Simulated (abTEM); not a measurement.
# High-resolution microscope picture of SiO₂ along [001]

SiO₂ in the trigonal space group P3₁21, with a = 5.026 Å and c = 5.526 Å. Simulated picture (abTEM, multislice) for a parallel beam of 200 keV electrons through 22 Å of crystal, with a spherical aberration of 2.0 µm and a 35 mrad aperture. Underfocus counts as positive. On the right, the intensity at the marked columns in five pictures at separate settings of the focus.

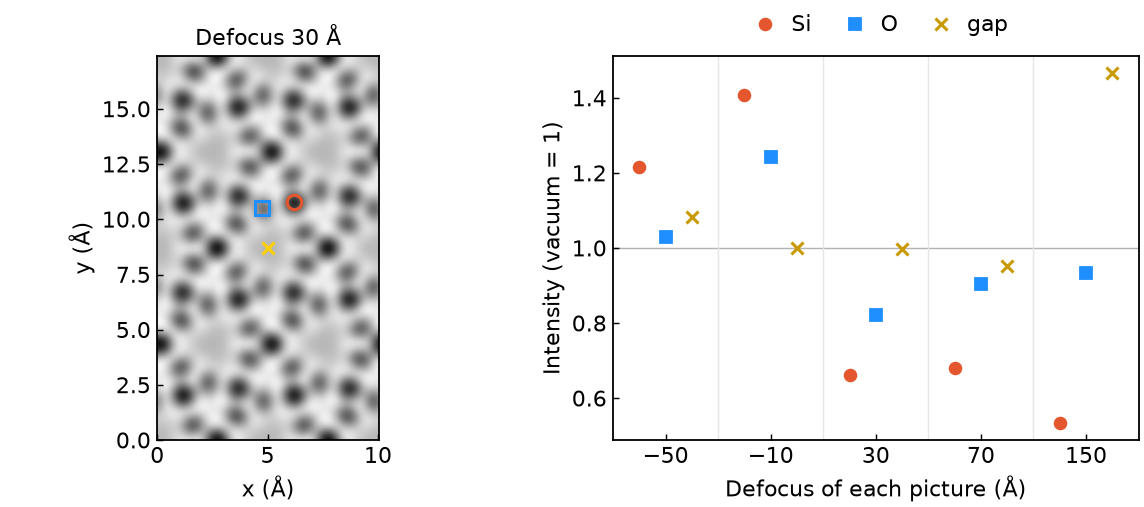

The Si column is dark at a defocus of 150 Å (0.54 of the vacuum level) and bright at −10 Å (1.41). So a spot's brightness alone doesn't tell whether an atom sits there. In the picture shown, the darkest of these places is the Si column (0.66) and the brightest the gap (1.00).

Run time: 5.9 s on 1 thread of Arm Neoverse V1, shared host (abTEM, HRTEM image, SiO2).
